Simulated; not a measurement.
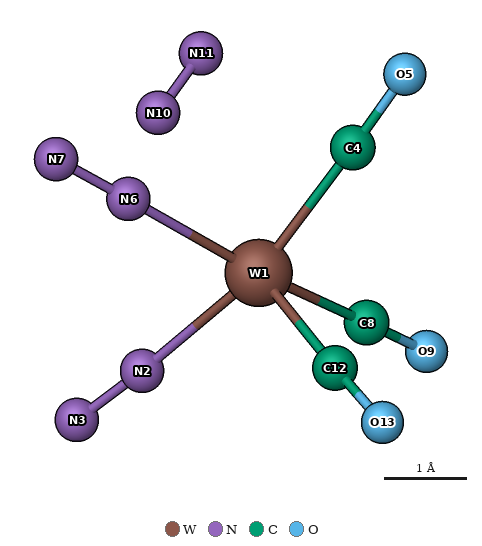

The input geometry of run 1 (ball-and-stick view, seen at a tilt; atoms are numbered from 1 in the order of the input). Sticks mark near contacts.

# What a change does: single-point calculation on C₃N₆O₃W

System: C₃N₆O₃W (fac-W(N2)3(CO)3), multiplicity 3.
Method of run 1: UKS PBE0-D4/def2-TZVP.

The geometry comes from this level: PBE-D4/def2-SVP. Text and figures count atoms from 1; the logs count them from 0 in places.

## Input file, run 1
```yaml
crystal:
  periodic: [false, false, false]
  atoms:
    - {symbol: W, position_ang: [0.027819, -0.369673, 0.038276]}
    - {symbol: N, position_ang: [0.029103, -0.032286, 2.120915]}
    - {symbol: N, position_ang: [0.064622, 0.189554, 3.232093]}
    - {symbol: C, position_ang: [0.125813, -0.173451, -1.979353]}
    - {symbol: O, position_ang: [0.205275, -0.043185, -3.133452]}
    - {symbol: N, position_ang: [2.103691, -0.003951, 0.060550]}
    - {symbol: N, position_ang: [3.211950, 0.230537, 0.106091]}
    - {symbol: C, position_ang: [-1.994598, -0.190928, 0.125243]}
    - {symbol: O, position_ang: [-3.150268, -0.071526, 0.199393]}
    - {symbol: N, position_ang: [0.235704, 2.744069, 0.243102]}
    - {symbol: N, position_ang: [-0.311202, 3.517748, -0.346724]}
    - {symbol: C, position_ang: [-0.195181, -2.328466, -0.238468]}
    - {symbol: O, position_ang: [-0.352721, -3.468421, -0.427674]}
basis:
  gaussian: {orbitals: def2-TZVP, fitting: {mean_field: def2-universal-jkfit}, initial_orbitals: start.molden}
magnetization: {spin_polarized: true, initial_magnetization: 2}
hamiltonian: {xc: pbe0, dispersion: d4}
scf: {omitted_lower_state_checks: [starts]}
output: {orbitals: {seedname: orbitals}}
```

Command:
```bash
dft run in.yaml --threads 2 --pin off --events-out ev --progress --plain --max-ram 32768MiB --backend cuda --devices 0, --max-vram 18GiB
```

Hardware: 2 CPU threads, shared host.

## Output (run 1)
```
Functional definition: PBE0
  parameter a = 0.25
  parameter kappa = 0.804
  parameter beta = 0.06672455060314922
  exchange = (1 - a)*pbe_x(kappa = kappa, mu = beta*pi^2/3) + a*exact_x
  correlation = pbe_c(beta = beta)
these checks for a lower state are left out or cut short: starts
1145 factors; integrals over basis functions are off by at most 8.8e-1 eV
mean field evaluation 1: about -19996.2780 eV, gradient 1.8e2 eV
mean field evaluation 2: about -20005.8543 eV, gradient 8.1e0 eV
mean field evaluation 4: about -20006.0787 eV, gradient 2.6e-1 eV
mean field evaluation 8: about -20006.0796 eV, gradient 1.9e-5 eV
mean field -20006.07960312 eV, -735.2098648070 hartree, gradient 3.9e-6 eV, S^2 2.017272; 0 other end points of the search recorded, 0 dependent functions left out
reference -20006.07964260 eV, -735.2098662578 hartree; 50, 48 occupied and 362, 364 virtual orbitals, 1145 factors
Total energy: -20006.50881301 eV, -735.2256379793 hartree
Checks for a lower state left out: starts
```

The input of run 2 differs as follows (lines with − go, lines with + come):
```diff
-hamiltonian: {xc: pbe0, dispersion: d4}
+hamiltonian: {xc: {name: BLYP}, dispersion: d4}
```

Predict how the results change.

The total energies belong to different models, so their difference says nothing on which is more stable or more accurate. The HOMO goes from −5.23 to −4.39 eV. The LUMO goes from −4.59 to −5.62 eV. Where the LUMO lies below the HOMO, the two belong to different spins, or the levels aren't filled from the bottom.

## Output (run 2)
```
Functional definition: BLYP
  parameter beta = 0.0042
  parameter a = 0.04918
  parameter b = 0.132
  parameter c = 0.2533
  parameter d = 0.349
  exchange = b88_x(beta = beta)
  correlation = lyp_c(a = a, b = b, c = c, d = d)
these checks for a lower state are left out or cut short: starts
1145 factors; integrals over basis functions are off by at most 8.8e-1 eV
mean field evaluation 1: about -20024.3064 eV, gradient 1.7e1 eV
mean field evaluation 2: about -20024.9733 eV, gradient 7.0e-1 eV
mean field evaluation 4: about -20024.9801 eV, gradient 3.2e-2 eV
mean field evaluation 8: about -20024.9801 eV, gradient 1.5e-5 eV
mean field -20024.98007609 eV, -735.9044443773 hartree, gradient 8.1e-6 eV, S^2 2.004758; 0 other end points of the search recorded, 0 dependent functions left out
reference -20024.98058247 eV, -735.9044629865 hartree; 50, 48 occupied and 362, 364 virtual orbitals, 1145 factors
Total energy: -20025.97491954 eV, -735.9410041999 hartree
Checks for a lower state left out: starts
```

## The two runs side by side

| quantity | run 1 | run 2 |
| --- | --- | --- |
| outcome | converged | converged |
| total energy (hartree) | −735.225638 | −735.941004 |
| HOMO (eV) | −5.23 | −4.39 |
| LUMO (eV) | −4.59 | −5.62 |
| ⟨S²⟩ | 2.017 | 2.005 |
| basis functions | 412 | 412 |
| wall time (shared host) | 6.5 s | 6 s |

Hardware for the timed runs behind this: one NVIDIA H100 GPU, with 2 threads of AMD EPYC 7R13. The machines and some GPUs were shared, and the program was a development build.
